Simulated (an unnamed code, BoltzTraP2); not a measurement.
## GeBr2 (invented, CdI2 type): band edges, effective masses and transport

Aim: where do the bands of GeBr2 (invented, CdI2 type) have their extrema, how heavy are electrons and holes, and what Seebeck coefficient follows?

Method: DFT LDA, scalar-relativistic, plane waves, PAW, in the unnamed code.

### Step 1. Starting point

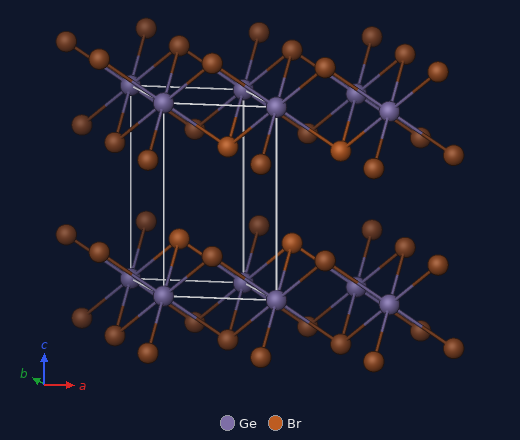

Start, viewed slightly off an axis; germanium purple, bromine orange. 2×1×1 cells are drawn. Some periodic images of atoms are drawn too.

### Step 2. A first look on a coarse mesh

A coarse mesh with broad smearing shows cheaply whether there is a gap and how far the cell is from rest. The later settings follow from it.

Input file input.yaml:

```yaml
crystal:
  lattice:
    - [3.804231, 0.0, 0.0]
    - [-1.902116, 3.294561, 0.0]
    - [0.0, 0.0, 6.40614]
  atoms:
    - { symbol: Ge, position: [0.0, 0.0, 0.0] }
    - { symbol: Br, position: [0.333333, 0.666667, 0.242435] }
    - { symbol: Br, position: [0.666667, 0.333333, 0.757565] }
kpoints:
  mp_grid: { grid: [6, 6, 4] }
hamiltonian:
  xc: lda
scf:
  occupations: { method: gaussian, width: 0.1 }
output:
  forces: true
  stress: true
  eigenvalues: true
```

On the command line:

```
dft run input.yaml --threads 2 --pin off --max-ram 5120MiB --backend cpu --events-out ev --progress --plain --runs-dir out
```

Numbers of over 12 decimals in the logs are rounded to 6 here.

The log of the run:

```text
Warning: the atoms were moved onto the symmetric positions of the space group found under crystal.symmetry.tolerance 1.0e-5 (fractional; no operation is sought that the atoms, as they stand in a round, miss by more than twice it, and no atom is moved by as much as it), and the run uses the moved positions. Before a round's move an operation carried an atom to 3.80e-6 Å from where it should land, the largest such dist [...]
Engine: dft, aarch64-unknown-linux-gnu
Pseudopotentials: kind: paw
Pseudopotential: Ge, paw, valence charge 14, recommended cutoff 420 eV (normal), Ge.paw
Pseudopotential: Br, paw, valence charge 7, recommended cutoff 420 eV (normal), Br.paw
Functional definition: SPW92
  exchange = slater_x
  correlation = pw_c
Crystal: 3 atoms, lattice volume = 80.290 Å³
Basis set: ecut = 420 eV, 1557 PW (Γ)
Bands: 18, of which v1, the nominal top of the filled ones, is band 14 counted from 1 (13 counted from 0)
Symmetry: 12 space group operations
Space group: P-3m1 (ITA 164), of the structure as read, at distance tolerance 4.3e-5 Å
k-points: 24 of 144
Non-local potential: Ge, projectors of the file, l = 0: 2, l = 1: 2, l = 2: 3, l = 3: 1
Non-local potential: Br, projectors of the file, l = 0: 2, l = 1: 2, l = 2: 2
PAW form: soft (Blöchl's): semilocal exchange-correlation on the pseudo side does not see the compensation charge
PAW frozen core: Ge, regenerated for the run's functional, and the local potential with it (the file was generated under x = pbe(κ = 0.804, μ = 0.219515), c = pbe(β = 0.066725))
PAW frozen core: Br, regenerated for the run's functional, and the local potential with it (the file was generated under x = pbe(κ = 0.804, μ = 0.219515), c = pbe(β = 0.066725))
PAW one-centre angular grid: Ge, 590 points (default); XC on 64 Gauss nodes
PAW one-centre angular grid: Br, 110 points (default); XC on 64 Gauss nodes
Initial density: superposition of atomic densities (neutral atoms: chi_scale 0, normalization atom), corrected by the library's trained network
Initial wavefunctions: pseudopotential atomic-orbital guess
Functional: x = slater, c = lda
SCF iter   1: F=—  HF=-9604.935817 eV  |F-HF|=—  |Δ(HF+E_count)|=         —  Δρ=3.93e-3  dr2=8.65e-3  ethr=1.77e-3  ⟨swp⟩=6.2  Hψ=2276  notcnv=0
preconditioner: auto → Resta (q_TF=auto, 2.289 Å⁻¹)  ε∞=3.8  [insulator: Δε(μ)=1.865 eV  Ē_g=10.437 eV  σ=0.100 eV  W_gap=1.00  n_scr=22 (ndim 8)  ℏωp=17.6 eV  f_vac=0.049  D(μ)=0.00/eV (n_scr^D=0)  ε∞_Penn≈3.8]
SCF iter   2: F=—  HF=-9604.932392 eV  |F-HF|=—  |Δ(HF+E_count)|=   3.43e-3  Δρ=2.20e-3  dr2=2.48e-3  ethr=3.09e-5  ⟨swp⟩=2.8  Hψ=935  notcnv=0
SCF iter   3: F=—  HF=-9604.931739 eV  |F-HF|=—  |Δ(HF+E_count)|=   6.53e-4  Δρ=2.30e-4  dr2=5.52e-5  ethr=8.87e-6  ⟨swp⟩=2.7  Hψ=666  notcnv=0
SCF iter   4: F=—  HF=-9604.931731 eV  |F-HF|=—  |Δ(HF+E_count)|=   7.71e-6  Δρ=7.96e-5  dr2=8.05e-6  ethr=1.97e-7  ⟨swp⟩=2.6  Hψ=661  notcnv=0
SCF iter   5: F=—  HF=-9604.931733 eV  |F-HF|=—  |Δ(HF+E_count)|=   1.12e-6  Δρ=4.53e-5  dr2=1.65e-6  ethr=2.88e-8  ⟨swp⟩=2.0  Hψ=768  notcnv=0
SCF iter   6: F=—  HF=-9604.931731 eV  |F-HF|=—  |Δ(HF+E_count)|=   1.26e-6  Δρ=1.31e-5  dr2=1.01e-7  ethr=5.88e-9  ⟨swp⟩=2.0  Hψ=768  notcnv=0
SCF iter   7: F=-9604.931731 eV  HF=-9604.931731 eV  |F-HF|=4.38e-9  |Δ(HF+E_count)|=   7.44e-8  Δρ=4.17e-6  dr2=9.09e-9  ethr=3.57e-10  ⟨swp⟩=4.9  Hψ=1805  notcnv=0
SCF 1 converged in 7 iterations: F = -9604.931731 eV  dr2 = 9.09e-9
  greatest PAW one-centre occupation: 0.999 electrons in one spin orbital (limit 2), on the Ge atom at site 0 (counted from 0), in its partial waves of l = 2
SCF converged after 7 iterations
Free energy (F): -9604.931731 eV
Harris-Foulkes:  -9604.931731 eV  (|F-HF|=4.38e-9)
Internal energy: -9604.931731 eV  (E = F + TS)
E sigma→0 (E₀):  -9604.931731 eV
Fermi energy:    5.647393 eV
--- Per-component energies (eV) ---
  E_band       = -218.673029
  E_kinetic    = 379.501694
  E_local      = -3510.281180  (includes V_loc(G=0)·N_el)
  E_nonlocal   = 559.038980
  E_hartree    = 1477.735533
  E_xc         = -598.335837
  E_vxc        = -275.466062  (∫ρ·V_xc dr)
  E_paw        = -6255.140577  (= ΣΔE_a)
  E_vpaw       = -326.937033  (= ΣTr[D̂ρ^β])
  E_aug_tail   = 0.000340  (compensation charges beyond the density's cutoff)
  E_ewald      = -1659.772035
  E_core_change = 2.321349  (= ΣΔE_core)
  E_smearing   = -0.000000  (= −TS)
  E_closure    = 0.000000  (closes the sum)
  Σ components = -9604.931731   (vs F -9604.931731, Δ=0.00e0)
--- Forces (eV/Å), atoms counted from 1 ---
  atom   1  Ge     0.00000000     0.00000000     0.00000000
  atom   2  Br     0.00000000     0.00000000     0.65851353
  atom   3  Br    -0.00000000    -0.00000000    -0.65851353
  max |Σ_I F_I| component: 1.11e-16 eV/Å
--- Stress (GPa, compression-positive) ---
        4.137989       0.000000      -0.000000
        0.000000       4.137989       0.000000
       -0.000000       0.000000       3.200952
  P = ⅓ Tr σ = 3.8256 GPa (38.256 kbar)
--- Band table (eV; the first three rows and the last of 24) ---
  k-point 0: bands = [... 10 lower, 2.8093, 2.8108, 2.8108, 3.4672, 6.7987, 8.1043, 8.1043, 11.5851]
  k-point 1: bands = [... 10 lower, 2.6870, 2.8581, 2.8581, 4.1602, 6.6991, 8.0463, 8.0463, 11.9508]
  k-point 2: bands = [... 10 lower, 2.6640, 2.8909, 2.8909, 4.5671, 6.5841, 7.9899, 7.9899, 12.1461]
  k-point 23: bands = [... 10 lower, 0.3599, 2.5993, 2.5993, 4.6158, 8.2310, 8.2310, 9.3736, 12.4186]
```

Elapsed: 1.5 s, on 2 threads of Arm Neoverse V2, shared host; peak memory 0.32 GiB; 2.4 s of CPU time.

Numbers from this step:

```
free energy                         : -9604.9317 eV
pressure                            : 3.826 GPa
energy per atom                     : -3201.6439 eV
volume per atom                     : 26.76 Å³
VBM k                               : 0, 0.1667, -0.25
CBM k                               : 0, 0, -0.5
gap on the ground-state mesh        : 1.883 eV
direct gap on the ground-state mesh : 2.017 eV
```

Force by atom:

| atom | x (eV/Å) | y (eV/Å) | z (eV/Å) | size |
| --- | --- | --- | --- | --- |
| Ge1 | 0.000 | 0.000 | 0.000 | 0.000 |
| Br2 | 0.000 | 0.000 | 0.659 | 0.659 |
| Br3 | 0.000 | 0.000 | -0.659 | 0.659 |

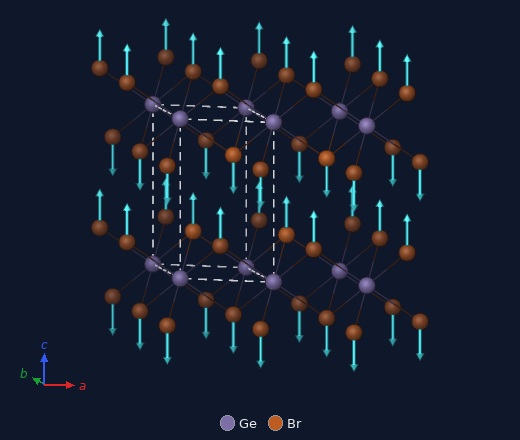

Force as arrows, the longest 0.659 eV/Å. 2×1×1 cells are drawn. Some periodic images of atoms are drawn too.

The cell starts compressed (3.8 GPa), and the mesh shows a gap of 1.88 eV.

### Step 3. Rough relaxation

The start is far from rest, so a rough relaxation on the coarse mesh comes first.

input.yaml: that of step 2 with these lines changed.

```diff
@@ -19 +19,6 @@
   eigenvalues: true
+relax:
+  adjacent_minimum: "off"
+  f_tol: 0.05
+  max_steps: 80
+  cell: { stress_tol: 0.5 }
```

The log of the run:

```text
[...]
Crystal: 3 atoms, lattice volume = 80.290 Å³
Basis set: ecut = 420 eV, 1557 PW (Γ)
Bands: 18, of which v1, the nominal top of the filled ones, is band 14 counted from 1 (13 counted from 0)
Symmetry: 12 space group operations
[...]
k-points: 24 of 144
[...]
SCF iter   1: F=—  HF=-9604.935817 eV  |F-HF|=—  |Δ(HF+E_count)|=         —  Δρ=3.93e-3  dr2=8.65e-3  ethr=1.77e-3  ⟨swp⟩=6.2  Hψ=2276  notcnv=0
[...]
SCF iter   7: F=-9604.931731 eV  HF=-9604.931731 eV  |F-HF|=4.38e-9  |Δ(HF+E_count)|=   7.43e-8  Δρ=4.17e-6  dr2=9.09e-9  ethr=3.57e-10  ⟨swp⟩=4.9  Hψ=1789  notcnv=0
SCF 1 converged in 7 iterations: F = -9604.931731 eV  dr2 = 9.09e-9
[...]
relax step   1: F+E_penalty+E_count = -9604.93173136 eV  Δ(F+E_penalty+E_count) = +0.000e0 eV  max|allowed force component| = 6.585e-1 eV/Å  Δτ_max = 0.0000 Å  P = +3.826 GPa  Ω = 80.290 Å³  (7 SCF iters, dr2 threshold 1.00e-7 eV, accepted)
Crystal: 3 atoms, lattice volume = 82.291 Å³
Basis set: ecut = 420 eV, 1653 PW (Γ)
[...]
iter 1 solved again at ethr=1.39e-4 eV; its pass at ethr=3.10e-3 eV (dr2=3.88e-2 eV) is discarded
[...]
SCF iter   6: F=-9604.978303 eV  HF=-9604.978303 eV  |F-HF|=4.48e-8  |Δ(HF+E_count)|=   1.81e-6  Δρ=1.52e-5  dr2=1.48e-7  ethr=1.07e-9  ⟨swp⟩=5.2  Hψ=2435  notcnv=0
SCF 2 converged in 6 iterations: F = -9604.978303 eV  dr2 = 1.48e-7
relax step   2: F+E_penalty+E_count = -9604.97830262 eV  Δ(F+E_penalty+E_count) = -4.657e-2 eV  max|allowed force component| = 5.066e-1 eV/Å  Δτ_max = 0.1937 Å  P = -1.920 GPa  Ω = 82.291 Å³  energy of the carried Pulay correction = -3.422e-4 eV  (6 SCF iters, dr2 threshold 3.00e-7 eV, accepted)
Crystal: 3 atoms, lattice volume = 83.038 Å³
Basis set: ecut = 420 eV, 1641 PW (Γ)
[...]
SCF iter   6: F=-9605.028771 eV  HF=-9605.028771 eV  |F-HF|=1.02e-9  |Δ(HF+E_count)|=   4.17e-7  Δρ=6.42e-6  dr2=4.29e-8  ethr=1.07e-9  ⟨swp⟩=7.0  Hψ=2090  notcnv=0
SCF 3 converged in 6 iterations: F = -9605.028771 eV  dr2 = 4.29e-8
relax step   3: F+E_penalty+E_count = -9605.02877071 eV  Δ(F+E_penalty+E_count) = -5.047e-2 eV  max|allowed force component| = 4.880e-2 eV/Å  Δτ_max = 0.0919 Å  P = -0.467 GPa  Ω = 83.038 Å³  energy of the carried Pulay correction = -4.677e-4 eV  (6 SCF iters, dr2 threshold 3.00e-7 eV, accepted)
[...]
relax step   4: F+E_penalty+E_count = -9605.03187762 eV  Δ(F+E_penalty+E_count) = -3.107e-3 eV  max|allowed force component| = 7.970e-3 eV/Å  Δτ_max = 0.0109 Å  P = +0.023 GPa  Ω = 81.644 Å³  energy of the carried Pulay correction = -2.325e-4 eV  (5 SCF iters, dr2 threshold 3.00e-7 eV, accepted)
[...]
SCF iter   5: F=-9605.032084 eV  HF=-9605.032084 eV  |F-HF|=8.53e-10  |Δ(HF+E_count)|=   4.72e-9  Δρ=1.06e-6  dr2=6.98e-10  ethr=1.07e-11  ⟨swp⟩=5.0  Hψ=1519  notcnv=0
SCF 5 converged in 5 iterations: F = -9605.032084 eV  dr2 = 6.98e-10
relax step   5: F+E_penalty+E_count = -9605.03208432 eV  Δ(F+E_penalty+E_count) = -2.067e-4 eV  max|allowed force component| = 7.896e-3 eV/Å  Δτ_max = 0.0000 Å  P = +0.023 GPa  Ω = 81.644 Å³  stress off target by 1.28e-1 GPa  SCF on the basis re-selected at this cell (its energy is not comparable with the rows above)  (5 SCF iters)
basis re-selected at this cell: Δ(F+E_penalty+E_count) = -2.067e-4 eV, ΔP = -0.000 GPa vs the last step (what re-selecting the basis moved, of the pressure what is left beyond the Pulay correction that the steps carried, after the strain that the cell walked since its last selection, with what the two solves' SCF thresholds leave and, on support functions, any second-order correction that the steps lacked; it is no m [...]
SCF converged after 5 iterations
Free energy (F): -9605.032084 eV
[...]
Internal energy: -9605.032084 eV  (E = F + TS)
E sigma→0 (E₀):  -9605.032084 eV
Fermi energy:    5.283139 eV
[...]
--- Forces (eV/Å), atoms counted from 1 ---
  atom   1  Ge     0.00000000    -0.00000000     0.00000000
  atom   2  Br    -0.00000000     0.00000000     0.00789634
  atom   3  Br     0.00000000     0.00000000    -0.00789634
  max |Σ_I F_I| component: 1.85e-17 eV/Å
--- Stress (GPa, compression-positive) ---
        0.097796       0.000000       0.000000
        0.000000       0.097796      -0.000000
        0.000000       0.000000      -0.127950
  P = ⅓ Tr σ = 0.0225 GPa (0.225 kbar)
--- Band table (eV; the first three rows and the last of 24) ---
  k-point 0: bands = [... 10 lower, 2.6386, 2.6386, 2.9028, 2.9355, 6.5625, 7.7388, 7.7388, 11.6613]
  k-point 1: bands = [... 10 lower, 2.5419, 2.7495, 2.7495, 3.8925, 6.4069, 7.6408, 7.6408, 11.7794]
  k-point 2: bands = [... 10 lower, 2.5075, 2.8032, 2.8032, 4.3435, 6.2227, 7.5468, 7.5468, 11.6015]
  k-point 23: bands = [... 10 lower, 0.4029, 2.7039, 2.7039, 4.2817, 7.6850, 7.6850, 8.7195, 12.2737]
--- Relaxed structure (4 steps of the walk, 4 accepted, 1 SCFs on fresh bases) ---
  F+E_penalty+E_count = -9605.03208432 eV   max|allowed force component| = 7.896e-3 eV/Å   (the final SCF, on the basis selected at the relaxed cell)
  cell:  # Å, volume = 81.6443 Å³
    - [3.911292, 2.9679922324246805e-7, 6.965084174210726e-19]
    - [-1.955646, 3.387278, -1.3930164686666148e-18]
    - [1.17288640154946e-18, -2.031497770970062e-18, 6.162468]
  atoms:
    - { symbol: Ge, position: [0, 0, 0] }
    - { symbol: Br, position: [0.333333, 0.666667, 0.260025] }
    - { symbol: Br, position: [0.666667, 0.333333, 0.739975] }
```

Run time: 5.5 s. Hardware: 2 threads; peak memory 0.34 GiB; 10 s of CPU time.

Relaxation path:

| step | energy less that of the first step (eV) | largest force component (eV/Å) | pressure (GPa) | volume (Å³) |
| --- | --- | --- | --- | --- |
| 1 | 0.0000 | 0.6585 | 3.83 | 80.29 |
| 2 | -0.0466 | 0.5066 | -1.92 | 82.29 |
| 3 | -0.0970 | 0.0488 | -0.47 | 83.04 |
| 4 | -0.1001 | 0.0080 | 0.02 | 81.64 |
| 5* | -0.1004 | 0.0079 | 0.02 | 81.64 |

Relaxation steps marked * repeat the geometry before them on a plane-wave basis chosen anew for their cell, so energy and pressure can jump there.

Forces are held to the 12 operations that the run works with; a distortion that breaks them can't arise in this run.

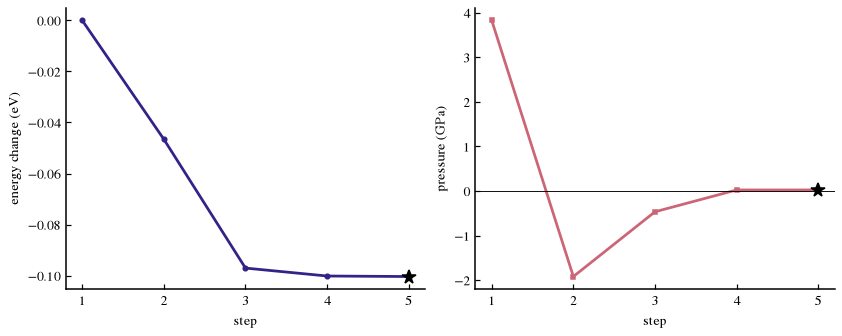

Energy and pressure along the relaxation. Stars mark steps on a basis chosen anew.

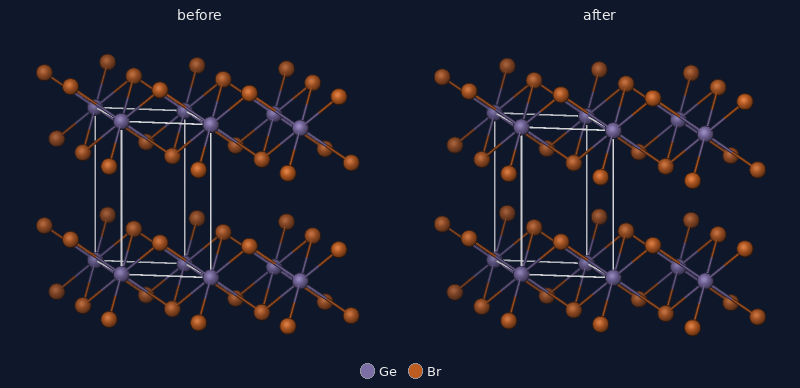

The structure before and after the relaxation, drawn at the same scale.

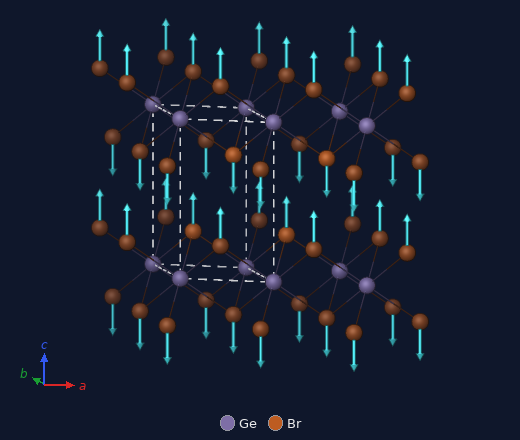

Displacements in the relaxation, exaggerated, measured against the changing cell; the longest in the cell stands for 0.11 Å. 2×1×1 cells are drawn. Some periodic images of atoms are drawn too.

| conventional cell, symmetrised | before | after | change |
| --- | --- | --- | --- |
| a (Å) | 3.804 | 3.911 | +2.8 % |
| b (Å) | 3.804 | 3.911 | +2.8 % |
| c (Å) | 6.406 | 6.162 | -3.8 % |
| volume (Å³/atom) | 26.76 | 27.21 | +1.7 % |

The atoms that moved most (Å, as changes of fractional coordinates times the final cell):

| atom | dx | dy | dz | length |
| --- | --- | --- | --- | --- |
| Br2 | 0.000 | 0.000 | 0.108 | 0.108 |
| Br3 | 0.000 | 0.000 | -0.108 | 0.108 |

Final coordinates:

```cif
data_structure
_symmetry_space_group_name_H-M 'P 1'
_symmetry_Int_Tables_number 1
_cell_length_a 3.9113
_cell_length_b 3.9113
_cell_length_c 6.1625
_cell_angle_alpha 90.000
_cell_angle_beta 90.000
_cell_angle_gamma 120.000
_cell_volume 81.64
loop_
_atom_site_label
_atom_site_type_symbol
_atom_site_fract_x
_atom_site_fract_y
_atom_site_fract_z
_atom_site_occupancy
Ge1 Ge 0.00000 0.00000 0.00000 1
Br2 Br 0.33333 0.66667 0.26003 1
Br3 Br 0.66667 0.33333 0.73997 1
```

Numbers from this step:

```yaml
free_energy: -9605.0321 eV
pressure: 0.02255 GPa
energy_per_atom: -3201.6774 eV
volume_per_atom: 27.21 Å³
vbm_k: 0, 0, -0.5
gap_on_the_ground_state_mesh: 1.879 eV
direct_gap_on_the_ground_state_mesh: 1.879 eV
```

The relaxation ends with a largest force component of 0.0079 eV/Å and a pressure of 0.02 GPa.

### Step 4. Relaxing the structure

Gaps and masses hang on the geometry, which is therefore relaxed at this level first.

Input file input.yaml:

```yaml
crystal:
  lattice:
    - [3.9112923981, 2.968e-07, 0.0]
    - [-1.9556464561, 3.38727843, 0.0]
    - [0.0, 0.0, 6.1624676284]
  atoms:
    - { symbol: Ge, position: [0.0, 0.0, 0.0] }
    - { symbol: Br, position: [0.3333333333, 0.6666666667, 0.26002546] }
    - { symbol: Br, position: [0.6666666667, 0.3333333333, 0.73997454] }
kpoints:
  mp_grid: { grid: [9, 9, 6] }
hamiltonian:
  xc: lda
scf:
  occupations: { method: gaussian, width: 0.02 }
output:
  forces: true
  stress: true
  eigenvalues: true
relax:
  adjacent_minimum: "off"
  f_tol: 0.005
  max_steps: 80
  cell: { stress_tol: 0.05 }
```

The log of the run:

```text
[...]
Crystal: 3 atoms, lattice volume = 81.644 Å³
Basis set: ecut = 420 eV, 1617 PW (Γ)
Bands: 18, of which v1, the nominal top of the filled ones, is band 14 counted from 1 (13 counted from 0)
Symmetry: 12 space group operations
[...]
k-points: 62 of 486
[...]
--- Relaxed structure (4 steps of the walk, 4 accepted, 1 SCFs on fresh bases) ---
[...]
cell:  # Å, volume = 81.3487 Å³
    - [3.920965, 2.9754190955169436e-7, 0]
    - [-1.960483, 3.395655, 0]
    - [0, 0, 6.109899]
  atoms:
    - { symbol: Ge, position: [0, 0, 0] }
    - { symbol: Br, position: [0.333333, 0.666667, 0.261287] }
    - { symbol: Br, position: [0.666667, 0.333333, 0.738713] }
[key lines of the parts left out:]
SCF converged after 6 iterations
Free energy (F): -9605.033411 eV
Fermi energy:    5.311675 eV
P = ⅓ Tr σ = 0.0019 GPa (0.019 kbar)
```

Run time: 13 s. Hardware: 2 threads; peak memory 0.38 GiB; 24 s of CPU time.

Step by step:

| step | energy less that of the first step (eV) | largest force component (eV/Å) | pressure (GPa) | volume (Å³) |
| --- | --- | --- | --- | --- |
| 1 | 0.0000 | 0.0049 | 0.02 | 81.64 |
| 2 | -0.0003 | 0.0064 | -0.02 | 81.50 |
| 3 | -0.0004 | 0.0109 | 0.00 | 81.51 |
| 4 | -0.0005 | 0.0016 | 0.00 | 81.35 |
| 5* | -0.0004 | 0.0016 | 0.00 | 81.35 |

Relaxation steps marked * repeat the geometry before them on a plane-wave basis chosen anew for their cell, so energy and pressure can jump there.

Forces are held to the 12 operations that the run works with; a distortion that breaks them can't arise in this run.

| conventional cell, symmetrised | before | after | change |
| --- | --- | --- | --- |
| a (Å) | 3.911 | 3.921 | +0.2 % |
| b (Å) | 3.911 | 3.921 | +0.2 % |
| c (Å) | 6.162 | 6.110 | -0.9 % |
| volume (Å³/atom) | 27.21 | 27.12 | -0.4 % |

Final coordinates:

```xyz
3
Lattice="3.9210 0.0000 0.0000 -1.9605 3.3957 0.0000 0.0000 0.0000 6.1099" Properties=species:S:1:pos:R:3 pbc="T T T"
Ge    0.0000    0.0000    0.0000
Br    0.0000    2.2638    1.5964
Br    1.9605    1.1319    4.5135
```

This step gave:

* free energy: -9605.0334 eV
* pressure: 0.001945 GPa
* energy per atom: -3201.6778 eV
* volume per atom: 27.12 Å³
* gap on the ground-state mesh: 1.853 eV
* direct gap on the ground-state mesh: 1.853 eV

### Step 5. Tighter thresholds

The runs that follow take small differences, which need a base closer to rest than an ordinary relaxation gives.

input.yaml, the sections that differ from step 4:

```yaml
crystal:
  lattice:
    - [3.9209652486, 2.975e-07, 0.0]
    - [-1.960482882, 3.3956553638, 0.0]
    - [0.0, 0.0, 6.1098990797]
  atoms:
    - { symbol: Ge, position: [0.0, 0.0, 0.0] }
    - { symbol: Br, position: [0.3333333333, 0.6666666667, 0.2612869179] }
    - { symbol: Br, position: [0.6666666667, 0.3333333333, 0.7387130821] }
scf:
  occupations: { method: fixed }
relax:
  adjacent_minimum: "off"
  f_tol: 0.001
  max_steps: 60
  cell: { stress_tol: 0.01 }
# kpoints, hamiltonian, output: as in step 4
```

The log of the run:

```text
[...]
Crystal: 3 atoms, lattice volume = 81.349 Å³
Basis set: ecut = 420 eV, 1617 PW (Γ)
Bands: 18, of which v1, the nominal top of the filled ones, is band 14 counted from 1 (13 counted from 0)
Symmetry: 12 space group operations
[...]
k-points: 62 of 486
[...]
--- Relaxed structure (3 steps of the walk, 3 accepted, 1 SCFs on fresh bases) ---
[...]
cell:  # Å, volume = 81.3812 Å³
    - [3.921209, 2.975516377693965e-7, 0]
    - [-1.960605, 3.395866, 0]
    - [0, 0, 6.111582]
  atoms:
    - { symbol: Ge, position: [0, 0, 0] }
    - { symbol: Br, position: [0.333333, 0.666667, 0.261158] }
    - { symbol: Br, position: [0.666667, 0.333333, 0.738842] }
[key lines of the parts left out:]
SCF converged after 6 iterations
Free energy (F): -9605.033413 eV
Fermi energy:    4.378497 eV
P = ⅓ Tr σ = 0.0014 GPa (0.014 kbar)
```

Run time: 10 s. Hardware: 2 threads; peak memory 0.38 GiB.

Little changed from the start: no atom moved by 0.005 Å and no cell edge by 0.1 %.

This step gave:

- pressure: 0.001408 GPa
- volume per atom: 27.13 Å³
- gap on the ground-state mesh: 1.855 eV
- direct gap on the ground-state mesh: 1.855 eV

(Part 1 of 3 ends here.)

[Launcher and loader lines and one remark on files are left out of these logs.]

[Logs are printed without paths, hosts, clocks, repeated set-up lines and the standing remarks that a program may print on its own settings, such as how far it seeks lower states.]

[Hosts, paths, dates, database ids (printed as entryN), source tags and the programs' standing remarks are cut or masked in the printed files.]
